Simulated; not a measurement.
# TeWS (1T monolayer (Janus) type, one sheet): testing the settings of optics runs

Does this optics input for TeWS (1T monolayer (Janus) type, one sheet) end well? It is run as it stands.

Method: plane waves, PAW; settings as the input shows.

6 further runs of the same task are left out: 6 for a known fault of the program.

## (1) The starting structure

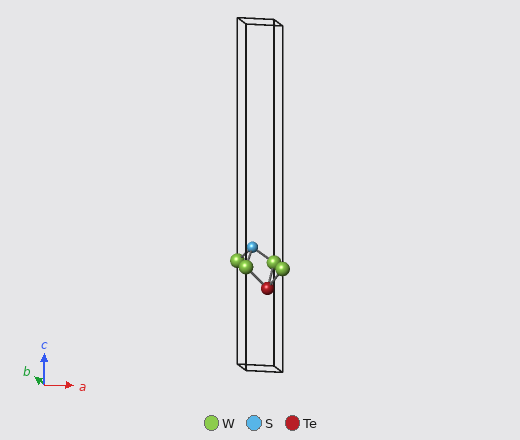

Start, viewed slightly off an axis; tungsten green, sulfur blue, tellurium red. Atoms on the faces are drawn again on the opposite ones.

Coordinates:

```cif
data_structure
_symmetry_space_group_name_H-M 'P 1'
_symmetry_Int_Tables_number 1
_cell_length_a 3.3448
_cell_length_b 3.3448
_cell_length_c 30.7479
_cell_angle_alpha 90.000
_cell_angle_beta 90.000
_cell_angle_gamma 120.000
_cell_volume 297.92
loop_
_atom_site_label
_atom_site_type_symbol
_atom_site_fract_x
_atom_site_fract_y
_atom_site_fract_z
_atom_site_occupancy
W1 W 0.00000 0.00000 0.29847 1
S1 S 0.33333 0.66667 0.34532 1
Te1 Te 0.66667 0.33333 0.23432 1
```

Cell and atoms come from an earlier r2SCAN relaxation. No spin polarisation is used; should the compound be magnetic, its bands and low-energy spectrum would differ. The cell holds one sheet and vacuum, and is periodic in the plane alone; ε, where given, is a mean over the whole height of the cell, so ε₂ and ε₁ − 1 scale inversely with that height and aren't the sheet's own values. No run includes spin-orbit coupling, which matters for Te, W.

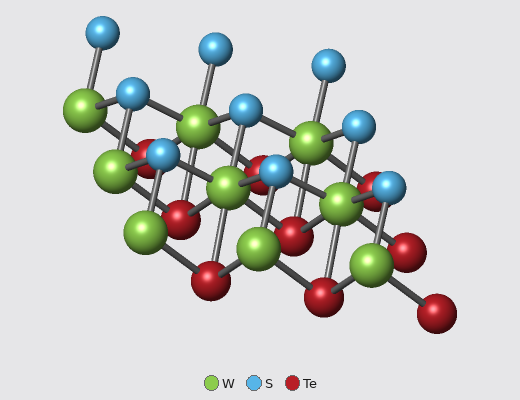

A patch of 3×3 cells of the sheet, seen at a slant, without the cell.

For scale, an earlier run with the standard settings (PBE with spin-orbit coupling, 6×6×1, gaussian width 0.1 eV, scissors 0 eV) gave tallest peak of ε₂: 20.5 at 0.40 eV (complete to 7.7 eV).

## (2) Try 1

Contents of input.yaml:

```yaml
crystal:
  lattice:
    - [3.3448306309, 0.0, 0.0]
    - [-1.6724153155, 2.8967082977, 0.0]
    - [0.0, 0.0, 30.747860104]
  atoms:
    - { symbol: W, position: [0.0, 0.0, 0.2984740214] }
    - { symbol: S, position: [0.3333333333, 0.6666666667, 0.3453154305] }
    - { symbol: Te, position: [0.6666666667, 0.3333333333, 0.2343204364] }
  periodic: [true, true, false]
kpoints:
  mp_grid: { grid: [6, 6, 1] }
hamiltonian:
  xc: pbesol
scf:
  occupations: { method: fixed }
output:
  optics:
    e_range: [2, 15]
    de: 0.05
    sigma: 0.15
    scissors: 1.0
    scheme: gaussian
    bands: scf
  write_density: true
  write_potential: true
  elf: true
  volumetric_format: npy
```

Log:

```text
Engine: dft, x86_64-unknown-linux-gnu
Pseudopotentials: kind: paw
Pseudopotential: W, paw, valence charge 14, recommended cutoff 420 eV (normal), W.paw
Pseudopotential: S, paw, valence charge 6, recommended cutoff 420 eV (normal), S.paw
Pseudopotential: Te, paw, valence charge 16, recommended cutoff 420 eV (normal), Te.paw
Functional definition: PBEsol
  exchange = pbesol_x
  correlation = pbesol_c
Crystal: 3 atoms, lattice volume = 297.916 Å³
Basis set: ecut = 420 eV, 5899 PW (Γ)
Bands: 22, of which v1, the nominal top of the filled ones, is band 18 counted from 1 (17 counted from 0)
Symmetry: 6 space group operations
Space group: P3m1 (ITA 156), of the structure as read, at distance tolerance 6.7e-5 Å
k-points: 7 of 36 (time reversal used)
Non-local potential: W, projectors of the file, l = 0: 3, l = 1: 2, l = 2: 2, l = 3: 1
Non-local potential: S, projectors of the file, l = 0: 2, l = 1: 2, l = 2: 2
Non-local potential: Te, projectors of the file, l = 0: 2, l = 1: 2, l = 2: 2, l = 3: 2
PAW form: soft (Blöchl's): semilocal exchange-correlation on the pseudo side does not see the compensation charge
PAW frozen core: W, regenerated for the run's functional, and the local potential with it (the file was generated under x = pbe(κ = 0.804, μ = 0.2195149727645171), c = pbe(β = 0.06672455060314922))
PAW frozen core: S, regenerated for the run's functional, and the local potential with it (the file was generated under x = pbe(κ = 0.804, μ = 0.2195149727645171), c = pbe(β = 0.06672455060314922))
PAW frozen core: Te, regenerated for the run's functional, and the local potential with it (the file was generated under x = pbe(κ = 0.804, μ = 0.2195149727645171), c = pbe(β = 0.06672455060314922))
PAW one-centre angular grid: W, 590 points (default); XC on 64 Gauss nodes
PAW one-centre angular grid: S, 110 points (default); XC on 64 Gauss nodes
PAW one-centre angular grid: Te, 590 points (default); XC on 64 Gauss nodes
Initial density: superposition of atomic densities (neutral atoms: chi_scale 0, normalization atom), corrected by the library's trained network
Initial wavefunctions: pseudopotential atomic-orbital guess
Functional: x = pbesol(κ = 0.804, μ = 0.12345679012345678), c = pbesol(β = 0.046)
SCF iter   1: F=—  HF=-18043.662958 eV  |F-HF|=—  |Δ(HF+E_count)|=         —  Δρ=3.07e-3  dr2=2.25e-1  ethr=1.77e-3  ⟨swp⟩=7.4  Hψ=868  notcnv=0  defer=14
preconditioner: auto → Resta (q_TF=auto, 1.918 Å⁻¹)  ε∞=2.4  [insulator: Δε(μ)=0.360 eV  Ē_g=7.750 eV  n_scr=18 (ndim 8)  ℏωp=9.1 eV  f_vac=0.758  ε∞_Penn≈2.4  vacuum switching on, ρ_ref=4.4e-3 e/Å³]
SCF iter   2: F=—  HF=-18043.698703 eV  |F-HF|=—  |Δ(HF+E_count)|=   3.57e-2  Δρ=3.51e-3  dr2=6.97e-1  ethr=6.24e-4  ⟨swp⟩=4.0  Hψ=325  notcnv=0  defer=14  recentre
SCF iter   3: F=—  HF=-18043.645342 eV  |F-HF|=—  |Δ(HF+E_count)|=   5.34e-2  Δρ=1.38e-3  dr2=2.29e-2  ethr=6.24e-4  ⟨swp⟩=3.7  Hψ=235  notcnv=0  defer=14
SCF iter   4: F=—  HF=-18043.644536 eV  |F-HF|=—  |Δ(HF+E_count)|=   8.06e-4  Δρ=6.13e-4  dr2=1.74e-3  ethr=6.36e-5  ⟨swp⟩=2.6  Hψ=283  notcnv=0  defer=14
SCF iter   5: F=—  HF=-18043.645191 eV  |F-HF|=—  |Δ(HF+E_count)|=   6.55e-4  Δρ=2.29e-4  dr2=1.61e-4  ethr=4.85e-6  ⟨swp⟩=3.0  Hψ=326  notcnv=0  defer=14
SCF iter   6: F=—  HF=-18043.645196 eV  |F-HF|=—  |Δ(HF+E_count)|=   4.75e-6  Δρ=7.63e-5  dr2=2.92e-5  ethr=4.47e-7  ⟨swp⟩=3.7  Hψ=355  notcnv=0  defer=14
SCF iter   7: F=—  HF=-18043.645154 eV  |F-HF|=—  |Δ(HF+E_count)|=   4.21e-5  Δρ=6.05e-5  dr2=1.59e-5  ethr=8.10e-8  ⟨swp⟩=3.1  Hψ=266  notcnv=0  defer=14
SCF iter   8: F=—  HF=-18043.645148 eV  |F-HF|=—  |Δ(HF+E_count)|=   5.74e-6  Δρ=2.13e-5  dr2=1.86e-6  ethr=4.43e-8  ⟨swp⟩=2.9  Hψ=329  notcnv=0  defer=14
SCF iter   9: F=—  HF=-18043.645537 eV  |F-HF|=—  |Δ(HF+E_count)|=   3.89e-4  Δρ=5.48e-6  dr2=1.13e-7  ethr=5.16e-9  ⟨swp⟩=3.1  Hψ=307  notcnv=0  defer=14
SCF iter  10: F=—  HF=-18043.645537 eV  |F-HF|=—  |Δ(HF+E_count)|=   6.64e-8  Δρ=7.81e-7  dr2=2.79e-9  ethr=3.13e-10  ⟨swp⟩=3.1  Hψ=316  notcnv=0  defer=14
SCF iter  11: F=—  HF=-18043.645537 eV  |F-HF|=—  |Δ(HF+E_count)|=  4.44e-10  Δρ=3.09e-7  dr2=9.26e-10  ethr=7.74e-12  ⟨swp⟩=3.9  Hψ=365  notcnv=0  defer=14
SCF iter  12: F=—  HF=-18043.645537 eV  |F-HF|=—  |Δ(HF+E_count)|=  5.82e-11  Δρ=1.74e-7  dr2=4.52e-10  ethr=2.57e-12  ⟨swp⟩=3.1  Hψ=253  notcnv=0  defer=14
SCF iter  13: F=—  HF=-18043.645537 eV  |F-HF|=—  |Δ(HF+E_count)|=  2.91e-11  Δρ=9.45e-8  dr2=4.40e-10  ethr=1.26e-12  ⟨swp⟩=2.9  Hψ=207  notcnv=0  defer=14
SCF iter  14: F=—  HF=-18043.645537 eV  |F-HF|=—  |Δ(HF+E_count)|=  6.55e-11  Δρ=3.73e-8  dr2=6.36e-11  ethr=1.22e-12  ⟨swp⟩=1.6  Hψ=177  notcnv=0  defer=14
SCF iter  15: F=-18043.645537 eV  HF=-18043.645537 eV  |F-HF|=3.27e-11  |Δ(HF+E_count)|=  3.64e-12  Δρ=1.00e-8  dr2=6.73e-13  ethr=1.00e-12  ⟨swp⟩=12.3  Hψ=953  notcnv=0
SCF 1 converged in 15 iterations: F = -18043.645537 eV  dr2 = 6.73e-13
Optics k sum: 0 of 7 k-points
[...]
WARN: The output density's exchange-correlation potential varies sharply where the density is thin. Do not read a vacuum level from v_tot or v_xc, or from such a field of the output density. On a cell that repeats whose density bears no net charge and no dipole along the vacuum's axis use v_es (v_loc + v_h of the components); under efield.dipole_correction with no amplitude use v_es + v_field, which holds any external_charges[].barrier, or the levels of the report's work_function block, which leave it out; under a non-zero efield.amplitude the vacuum is tilted and has no level; on a cell that repeats and bears such a dipole with no correction it is tilted too, and efield.dipole_correction with no amplitude gives each side of its ramp a level where efield: is served; in a cell that repeats whose density bears a net charge (total_charge, or a fill off its count) it is curved and has none; of a slab under crystal.periodic whose density bears no net charge use v_es, which has a level on each side, short of where the two are joined; of another it falls or rises all the way out and has none; of a slab beside external_charges read slab_vacuum_level instead, which it has where they leave it neutral. The grid or the basis barely resolves most such structure, and the values can differ between equally converged runs; as a rule a tighter scf.convergence.dr2_threshold does not remove it. Where the density itself ripples (under the LDA too) a higher basis.ecutwfc lessens it. The files hold the spikes' plane waves up to the density's cutoff. Files: v_tot_of_output_density and the like, and their columns of v_z.tsv (output.write_potential); v_xc_of_output_density and the like, and their columns of v_comp_z.tsv (output.write_potential_components). Measured: with its Gaussian average of σ = 0.25 Å subtracted twice, the exchange-correlation potential is over 0.1 eV at 2077 of the grid points where the equally averaged density (valence and model cores) is under 1e-3 e/Å³, and 1.15 eV at the most among them, at an averaged density of 6.6e-4 e/Å³. The input density's (outcome.potential() and, of a run that writes arrays, v_tot and v_xc) is over 0.1 eV, so measured, at 2077 points of its own thin density, 1.15 eV at the most. See output.write_potential in the manual, Limitations
SCF converged after 15 iterations
Free energy (F): -18043.645537 eV
Harris-Foulkes:  -18043.645537 eV  (|F-HF|=3.27e-11)
Internal energy: -18043.645537 eV  (E = F + TS)
E sigma→0 (E₀):  -18043.645537 eV
Fermi energy:    -4.452450 eV
--- Per-component energies (eV) ---
  E_band       = -1020.148628
  E_kinetic    = 739.272099
  E_local      = -75676.118347  (includes V_loc(G=0)·N_el)
  E_nonlocal   = -275.165881
  E_hartree    = 37567.747025
  E_xc         = -484.721174
  E_vxc        = -430.199931  (∫ρ·V_xc dr)
  E_paw        = -13605.611884  (= ΣΔE_a)
  E_vpaw       = -513.430265  (= ΣTr[D̂ρ^β])
  E_aug_tail   = -0.000249  (compensation charges beyond the density's cutoff)
  E_ewald      = 33690.294319
  E_core_change = 0.658557  (= ΣΔE_core)
  E_smearing   = -0.000000  (= −TS)
  E_closure    = 0.000000  (closes the sum)
  Σ components = -18043.645537   (vs F -18043.645537, Δ=0.00e0)
--- Band table (eV; the first three rows and the last of 7) ---
  k-point 0: bands = ["-79.0444", "-43.2584", "-43.2563", "-43.2563", "-41.9115", "-41.9115", "-41.8413", "-41.8413", "-41.8411", "-19.2318", "-17.9286", "-11.1650", "-8.3315", "-8.3315", "-8.0970", "-5.1786", "-5.1786", "-4.9616", "-3.5838", "-3.5838", "-1.3544", "-0.5835"]
  k-point 1: bands = ["-79.0424", "-43.3066", "-43.2686", "-43.2534", "-41.9113", "-41.9027", "-41.8418", "-41.8411", "-41.8349", "-18.8422", "-17.6650", "-10.6849", "-9.3516", "-8.2124", "-7.4720", "-6.7093", "-5.6634", "-5.2357", "-3.7974", "-3.1941", "-1.8817", "-0.9571"]
  k-point 2: bands = ["-79.0383", "-43.4030", "-43.2931", "-43.2464", "-41.9120", "-41.8849", "-41.8422", "-41.8409", "-41.8216", "-18.0783", "-16.7890", "-10.5163", "-9.6647", "-9.2144", "-8.2875", "-7.5415", "-6.0328", "-5.7111", "-3.7483", "-3.2086", "-1.2411", "-0.9368"]
  k-point 6: bands = ["-79.0353", "-43.4018", "-43.3852", "-43.2409", "-41.8933", "-41.8878", "-41.8452", "-41.8377", "-41.8147", "-17.5577", "-15.5257", "-10.4254", "-10.1470", "-10.0603", "-8.6021", "-8.2771", "-8.0735", "-4.4525", "-3.8791", "-3.8041", "-1.2814", "-0.8381"]
```

It took 44 s on 1 × NVIDIA H100 80GB HBM3 with 2 threads of AMD EPYC 7R13 (Zen 3), shared host; peak host memory 1.4 GiB.

optics.tsv begins:

```
# eps_inf(xx yy zz) = 8.259694 8.259694 2.080978
# eps_inf_bands = summed_by_request
# eps_inf_summed_bands(xx yy zz) = 8.259694 8.259694 2.080978
# eps2_relative_error = 0.0088
# eps_inf_relative_error = 0.0081
# f_sum_n_eff(xx yy zz) = 12.461000 12.461000 9.673433 of n_electrons = 36.000000
# n_bands = 22
# valid_up_to_ev = 4.043927
# least_direct_gap_ev = 5.733995e-1 at k(fractional) = 0.333333 0.333333 0.000000, k_point = 6, channel = 0, bands = 17 18 (counted from 0)
```

The dielectric function from optics.tsv (yy equals xx), one row in 2, cut at 4.0 eV, above which the bands summed leave lines out:

```tsv
E (eV)	ε₂ xx	ε₂ zz	ε₁ xx	ε₁ zz
2.00	9.71	0.26	6.68	2.47
2.10	12.42	0.40	4.10	2.38
2.20	11.61	0.40	0.27	2.24
2.30	8.87	0.33	-1.07	2.18
2.40	7.00	0.28	-0.52	2.16
2.50	6.45	0.21	0.62	2.17
2.60	7.32	0.16	1.11	2.23
2.70	8.10	0.15	-0.01	2.30
2.80	7.54	0.15	-1.48	2.36
2.90	6.25	0.16	-2.25	2.42
3.00	4.94	0.17	-2.16	2.49
3.10	4.20	0.21	-1.51	2.58
3.20	4.21	0.27	-0.96	2.67
3.30	4.51	0.37	-1.06	2.73
3.40	4.37	0.47	-1.71	2.76
3.50	3.51	0.54	-2.24	2.77
3.60	2.39	0.59	-2.01	2.82
3.70	1.74	0.70	-1.22	2.91
3.80	1.61	0.88	-0.44	2.95
3.90	1.77	1.08	0.24	2.93
4.00	2.34	1.29	0.75	2.84
```

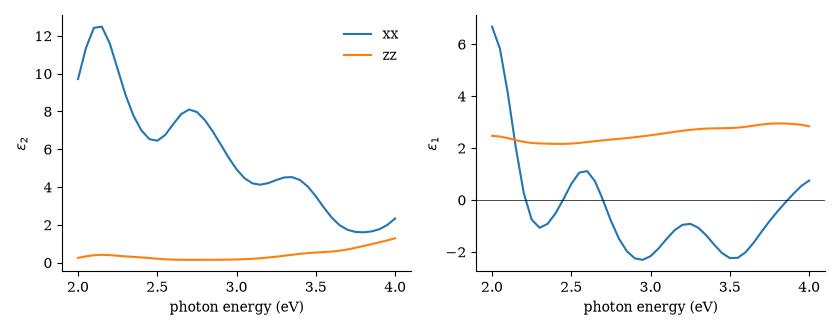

ε₂ and ε₁ against photon energy, from the bands summed.

Tallest peaks of ε₂ in the range shown (mean of the periodic axes): 12.5 at 2.15 eV, 8.1 at 2.70 eV, 4.5 at 3.35 eV. The range starts at 2.0 eV, above the onset, so lower lines are cut off.

## (3) Summary

| try | settings | ended | result | time |
| --- | --- | --- | --- | --- |
| 1 | PBEsol, 6×6×1, gaussian width 0.15 eV, scissors 1 eV | converged | ε∞ 8.26 (xx, yy), 2.08 (zz); tallest peak of ε₂: 12.5 at 2.15 eV (complete to 4.0 eV) (the range starts at 2.0 eV, above the onset) | 44 s |

1 converged. For a sheet, ε refers to the whole height of the cell: in the plane ε − 1 falls as one over that height. These numbers test the settings; they aren't properties of the solid.
